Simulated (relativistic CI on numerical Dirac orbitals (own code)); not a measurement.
```
atom Ni  Z=28  charge=2  electrons=26
nucleus A=58  rms_radius_fm=3.7757
hamiltonian dirac-coulomb  breit=on  qed=on  c_scale=1
orbitals kli  potential=per-configuration
slater_scale 0.9
correlation none
mixing on
configurations
  [Ar] 3d8
  [He] 2s2 2p5 3s2 3p6 3d9
end
absorption L2,3 T=300 lorentz=0.4 gauss=0.3
crystal_field D3d 10Dq=10300 Dsigma=1200 Dtau=-250
```

Multiplet model: relativistic Dirac–Coulomb–Breit theory, one configuration a step, Slater integrals scaled by 0.9, 300 K, Voigt broadening (Lorentzian 0.4 eV, Gaussian 0.3 eV full widths), computed with a radial Dirac CI code. Dichroism is for the ground state at zero temperature, magnetised by an exchange field of 10 meV on Sz.

The L₂,₃ X-ray absorption spectrum that results:

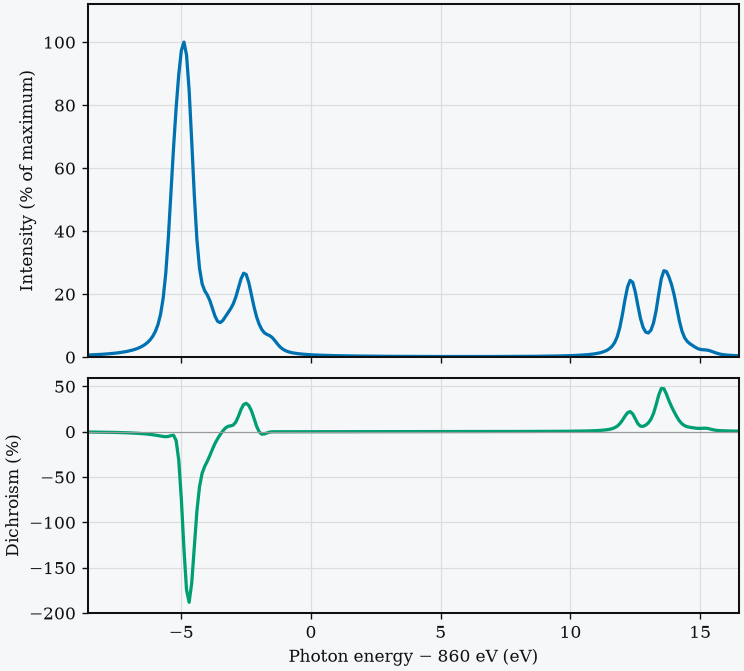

The main maxima lie at 855.1 eV (100), 857.4 eV (27), 872.3 eV (24) and 873.6 eV (27), heights in % of the largest; the centroid is at 860.0 eV. The lower edge holds 0.75 of the intensity (branching ratio, edges parted at 866 eV), and the core spin-orbit splitting of the orbitals is 18.1 eV. The ground state has S = 1.00. The circular dichroism (Δm = −1 less Δm = +1) is largest at 855.3 eV, −188 % of the isotropic maximum; its integrals over the lower and upper edge are −0.186 and 0.101 of the sum over the three polarisations. The magnetised ground state has ⟨Lz⟩ = −0.32 and ⟨Sz⟩ = −1.00.

Known limits: free-ion energies, so absolute edge positions are off by a few eV from solids.
